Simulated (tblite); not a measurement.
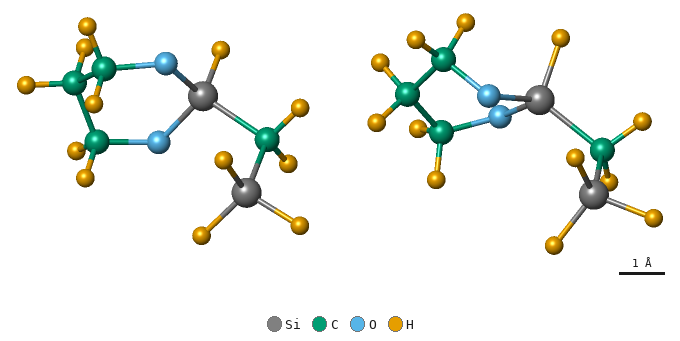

Two geometries of C4H12O2Si2, drawn at one scale. One is the start of a relaxation, the other its converged end. Style: ball-and-stick. Shown from a free direction.

Computed with GFN2-xTB geometry optimisation, gas phase (tblite 0.8.0). 

Q: Which geometry has the lower energy?

A: The left one is the relaxed one. The largest move after the best rigid fit is that of an H atom, 1.50 Å. Largest moves by element: H 1.50 Å, O 0.92 Å, Si 0.35 Å, C 0.34 Å. Among the contacts that change: O–Si 1.721 → 1.634 Å, C–Si 1.833 → 1.885 Å, C–C 1.479 → 1.523 Å, C–H 1.116 → 1.087 Å. Among the angles between lasting bonds that change: Si–O–C 103.3° → 121.7°, Si–O–C 114.0° → 122.3°, C–Si–O 114.4° → 108.6°. Among other motions, torsion angles change about C–C by about 105°, C–O by about 100°, C–Si by about 45°. Over 202 geometry steps the energy falls by 0.901 eV.

Time and hardware: the GFN2-xTB geometry optimisation behind this (20 atoms in its input) took 2 s of wall time on one thread of Arm Neoverse V1, with a peak memory of 0.18 GiB. The host was shared with other jobs.
